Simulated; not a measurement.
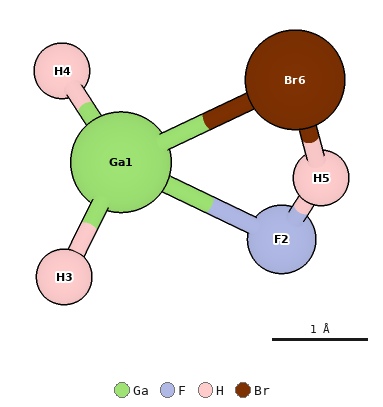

Fig. 1: The starting structure (ball-and-stick view, seen at a tilt; atoms are numbered from 1 in the order of the input). Sticks mark near contacts.

**GaH3BrF: geometry relaxation**

GaH3BrF, computed with RKS PBE0-D4/def2-SVP.

The input holds or restrains some coordinates. Figures and captions count atoms from 1; the log counts them from 0 in places.

**The input**
```yaml
crystal:
  periodic: [false, false, false]
  atoms:
    - { symbol: Ga, position_ang: [-0.382956, -0.523964, -0.359197] }
    - { symbol: F, position_ang: [0.885126, 1.172995, -0.373358] }
    - { symbol: H, position_ang: [0.5346, -1.68366, -0.84352] }
    - { symbol: H, position_ang: [-1.739735, 0.015438, -0.897222] }
    - { symbol: H, position_ang: [0.711725, 0.973936, 0.675624] }
    - { symbol: Br, position_ang: [-0.008659, 0.045257, 1.797777] }
basis:
  gaussian: { orbitals: def2-SVP }
hamiltonian:
  xc: pbe0
  dispersion: d4
output:
  forces: true
relax:
  f_tol: 0.02
  max_steps: 50
  escape_saddle: false
  constraints: [{ distance: [0, 5] }, { distance: [4, 5] }]
scf:
  lower_state_search: "off"
```

Hardware: 1 thread of Intel Xeon (Granite Rapids), 64 GiB of memory available, shared host.

Launched with:
```bash
dft run input.yaml --threads 1 --pin off --max-ram 2560MiB --backend cpu --events-out ev --progress --plain --runs-dir out
```

**Log**
```
The last accepted step is kept in [file] (removed where the run ends without a failure and the disk answers)
Engine: dft, x86_64-unknown-linux-gnu
Functional definition: PBE0
  parameter a = 0.25
  parameter kappa = 0.804
  parameter beta = 0.06672455060314922
  exchange = (1 - a)*pbe_x(kappa = kappa, mu = beta*pi^2/3) + a*exact_x
  correlation = pbe_c(beta = beta)
these checks for a lower state are left out or cut short: stability, starts, cluster_reference, orbital_swaps, neighbouring_geometries, increment
970 factors; integrals over basis functions are off by at most 3.5e-4 eV
mean field evaluation 1: about -125154.3730 eV, gradient 3.3e1 eV
mean field evaluation 2: about -125152.2720 eV, gradient 5.1e1 eV
mean field evaluation 4: about -125155.9477 eV, gradient 1.9e0 eV
mean field evaluation 8: about -125155.9536 eV, gradient 4.9e-2 eV
mean field evaluation 16: about -125155.9536 eV, gradient 5.3e-6 eV
mean field -125155.95357035 eV, -4599.3964599582 hartree, gradient 5.3e-6 eV, S^2 0.000000; 0 other end points of the search recorded, 0 dependent functions left out
the calculation of the forces begins
reference -125155.95359702 eV, -4599.3964609382 hartree; 39, 39 occupied and 54, 54 virtual orbitals, 970 factors
relax step   1: F+E_penalty+E_count = -125156.05062262 eV  Δ(F+E_penalty+E_count) = +0.000e0 eV  max|allowed force component| = 2.700e-1 eV/Å  Δτ_max = 0.0000 Å  (14 SCF iters, accepted)
  distance Ga 0 - Br 5 held at 2.262001 Å   reaction = -2.1925e0 eV/Å
  distance H 4 - Br 5 held at 1.625000 Å   reaction = -2.4713e0 eV/Å
these checks for a lower state are left out or cut short: stability, starts, cluster_reference, orbital_swaps, neighbouring_geometries, increment
970 factors; integrals over basis functions are off by at most 3.5e-4 eV
mean field -125155.95899884 eV, -4599.3966594513 hartree, gradient 1.3e-6 eV, S^2 0.000000; 0 other end points of the search recorded, 0 dependent functions left out
the calculation of the forces begins
reference -125155.95902550 eV, -4599.3966604311 hartree; 39, 39 occupied and 54, 54 virtual orbitals, 970 factors
relax step   2: F+E_penalty+E_count = -125156.05610197 eV  Δ(F+E_penalty+E_count) = -5.479e-3 eV  max|allowed force component| = 1.495e-1 eV/Å  Δτ_max = 0.0214 Å  (20 SCF iters, accepted)
  distance Ga 0 - Br 5 held at 2.262001 Å   reaction = -2.2292e0 eV/Å
  distance H 4 - Br 5 held at 1.625000 Å   reaction = -2.3933e0 eV/Å
these checks for a lower state are left out or cut short: stability, starts, cluster_reference, orbital_swaps, neighbouring_geometries, increment
970 factors; integrals over basis functions are off by at most 3.5e-4 eV
mean field -125155.96202053 eV, -4599.3967704963 hartree, gradient 1.1e-6 eV, S^2 0.000000; 0 other end points of the search recorded, 0 dependent functions left out
the calculation of the forces begins
reference -125155.96204716 eV, -4599.3967714750 hartree; 39, 39 occupied and 54, 54 virtual orbitals, 970 factors
relax step   3: F+E_penalty+E_count = -125156.05925091 eV  Δ(F+E_penalty+E_count) = -3.149e-3 eV  max|allowed force component| = 1.266e-1 eV/Å  Δτ_max = 0.0254 Å  (20 SCF iters, accepted)
  distance Ga 0 - Br 5 held at 2.262001 Å   reaction = -2.3142e0 eV/Å
  distance H 4 - Br 5 held at 1.625000 Å   reaction = -2.2972e0 eV/Å
these checks for a lower state are left out or cut short: stability, starts, cluster_reference, orbital_swaps, neighbouring_geometries, increment
970 factors; integrals over basis functions are off by at most 3.5e-4 eV
mean field evaluation 32: about -125155.9587 eV, gradient 2.3e-1 eV
mean field -125155.96239704 eV, -4599.3967843330 hartree, gradient 2.8e-6 eV, S^2 0.000000; 0 other end points of the search recorded, 0 dependent functions left out
the calculation of the forces begins
reference -125155.96242368 eV, -4599.3967853120 hartree; 39, 39 occupied and 54, 54 virtual orbitals, 970 factors
relax step   4: F+E_penalty+E_count = -125156.05961878 eV  Δ(F+E_penalty+E_count) = -3.679e-4 eV  max|allowed force component| = 9.036e-2 eV/Å  Δτ_max = 0.0040 Å  (13 SCF iters, accepted)
  distance Ga 0 - Br 5 held at 2.262001 Å   reaction = -2.3121e0 eV/Å
  distance H 4 - Br 5 held at 1.625000 Å   reaction = -2.2941e0 eV/Å
these checks for a lower state are left out or cut short: stability, starts, cluster_reference, orbital_swaps, neighbouring_geometries, increment
970 factors; integrals over basis functions are off by at most 3.6e-4 eV
mean field -125155.96267282 eV, -4599.3967944675 hartree, gradient 1.4e-6 eV, S^2 0.000000; 0 other end points of the search recorded, 0 dependent functions left out
the calculation of the forces begins
reference -125155.96269946 eV, -4599.3967954466 hartree; 39, 39 occupied and 54, 54 virtual orbitals, 970 factors
relax step   5: F+E_penalty+E_count = -125156.05989563 eV  Δ(F+E_penalty+E_count) = -2.769e-4 eV  max|allowed force component| = 6.078e-3 eV/Å  Δτ_max = 0.0039 Å  (14 SCF iters, accepted)
  distance Ga 0 - Br 5 held at 2.262001 Å   reaction = -2.3187e0 eV/Å
  distance H 4 - Br 5 held at 1.625000 Å   reaction = -2.2736e0 eV/Å
```

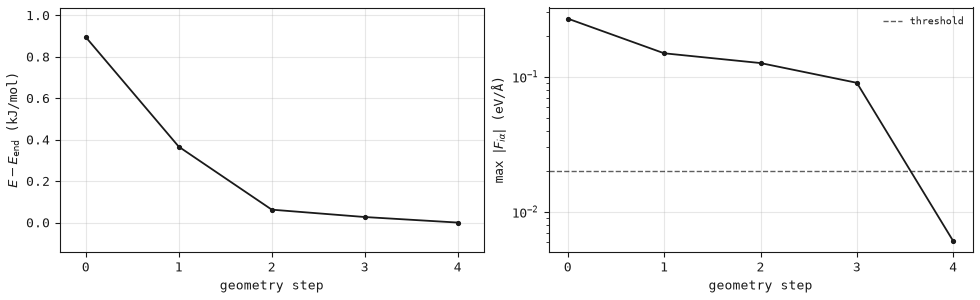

Fig. 2: Progress of the restrained relaxation, step by step (the first geometry is step 0 here and step 1 in the log).

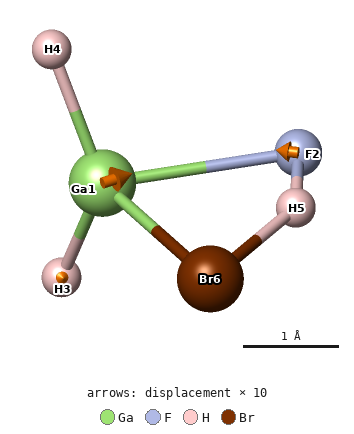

Fig. 3: The starting structure with the displacements as orange arrows, magnified 10 times (ball-and-stick view, seen at a tilt). The two geometries are laid on each other by the best rigid fit. The energy falls by 0.89 kJ/mol in 4 geometry steps. Largest force component: 0.27 eV/Å at the start, 0.0061 eV/Å at the end. The atom that moves furthest after the best rigid fit is Ga1 (0.036 Å). Largest moves by element: Ga 0.036 Å, F 0.024 Å, H 0.009 Å, Br 0.007 Å. Among the contacts that change: Ga1–F2 2.118 → 2.062 Å, F2–H5 1.082 → 1.090 Å. (Atoms are counted from 1 in the order of the input.)

```
Total energy: -125156.05992228 eV, -4599.4003683193 hartree
Atom 0 at    -0.362095    -0.496210    -0.368830 Å, force    -0.361035    -0.549517    -2.224613 eV/Å
Atom 1 at     0.871101     1.155951    -0.383511 Å, force     0.003573    -0.006062    -0.002517 eV/Å
Atom 2 at     0.532006    -1.681230    -0.835627 Å, force     0.001532     0.001600     0.000533 eV/Å
Atom 3 at    -1.736815     0.013830    -0.889941 Å, force     0.000405     0.000781     0.000952 eV/Å
Atom 4 at     0.708477     0.967257     0.677389 Å, force     1.004055     1.302892    -1.569168 eV/Å
Atom 5 at    -0.012573     0.040404     1.800623 Å, force    -0.648529    -0.749694     3.794813 eV/Å
Dipole moment:    -0.069823    -0.091687     0.088991 e Å
Checks for a lower state left out: stability, starts, cluster_reference, orbital_swaps, neighbouring_geometries, increment
```

**Trajectory as extended XYZ (Å, eV, eV/Å), 5 frames, from step=1 to step=5**
```
6
Properties=species:S:1:pos:R:3:forces:R:3 step=1 energy=-125156.05062
Ga   -0.3830   -0.5240   -0.3592   -0.1589  -0.2817  -2.1636
F     0.8851    1.1730   -0.3734   -0.1361  -0.1808   0.0519
H     0.5346   -1.6837   -0.8435   -0.0296  -0.0189   0.0239
H    -1.7397    0.0154   -0.8972   -0.0109  -0.0330   0.0241
H     0.7117    0.9739    0.6756    1.0584   1.3613  -1.7620
Br   -0.0087    0.0453    1.7978   -0.7229  -0.8467   3.8256
6
Properties=species:S:1:pos:R:3:forces:R:3 step=2 energy=-125156.05610
Ga   -0.3709   -0.5082   -0.3673   -0.2631  -0.4208  -2.1602
F     0.8858    1.1737   -0.3741   -0.1114  -0.1495  -0.0314
H     0.5308   -1.6859   -0.8368   -0.0009   0.0047  -0.0023
H    -1.7410    0.0113   -0.8904    0.0048   0.0006  -0.0022
H     0.7069    0.9676    0.6715    1.0735   1.3855  -1.6134
Br   -0.0114    0.0415    1.7972   -0.7030  -0.8205   3.8094
6
Properties=species:S:1:pos:R:3:forces:R:3 step=3 energy=-125156.05925
Ga   -0.3640   -0.4988   -0.3669   -0.3651  -0.5577  -2.2108
F     0.8709    1.1541   -0.3802    0.0277   0.0313  -0.1266
H     0.5348   -1.6788   -0.8358   -0.0032  -0.0081  -0.0005
H    -1.7354    0.0172   -0.8896   -0.0069  -0.0057  -0.0005
H     0.7050    0.9645    0.6715    1.0283   1.3304  -1.4961
Br   -0.0113    0.0418    1.8011   -0.6807  -0.7902   3.8345
6
Properties=species:S:1:pos:R:3:forces:R:3 step=4 energy=-125156.05962
Ga   -0.3633   -0.4980   -0.3680   -0.3586  -0.5508  -2.2082
F     0.8726    1.1554   -0.3802    0.0127   0.0168  -0.0904
H     0.5326   -1.6807   -0.8364    0.0009  -0.0025  -0.0005
H    -1.7366    0.0146   -0.8898   -0.0025   0.0004  -0.0007
H     0.7063    0.9673    0.6742    1.0215   1.3171  -1.5245
Br   -0.0115    0.0414    1.8003   -0.6741  -0.7811   3.8243
6
Properties=species:S:1:pos:R:3:forces:R:3 step=5 energy=-125156.05990
Ga   -0.3621   -0.4962   -0.3688   -0.3610  -0.5495  -2.2246
F     0.8711    1.1560   -0.3835    0.0036  -0.0061  -0.0025
H     0.5320   -1.6812   -0.8356    0.0015   0.0016   0.0005
H    -1.7368    0.0138   -0.8899    0.0004   0.0008   0.0010
H     0.7085    0.9673    0.6774    1.0041   1.3029  -1.5692
Br   -0.0126    0.0404    1.8006   -0.6485  -0.7497   3.7948
```

**Results in brief**

```csv
quantity,value
outcome,converged under the restraints of the input
total energy,−125156.0599 eV
mean-field energy,−125155.9627 eV
"largest force (length of the vector) at the end, held atoms and coordinates included",3.922 eV/Å
wall time,9.9 s
peak memory,0.21 GiB
```
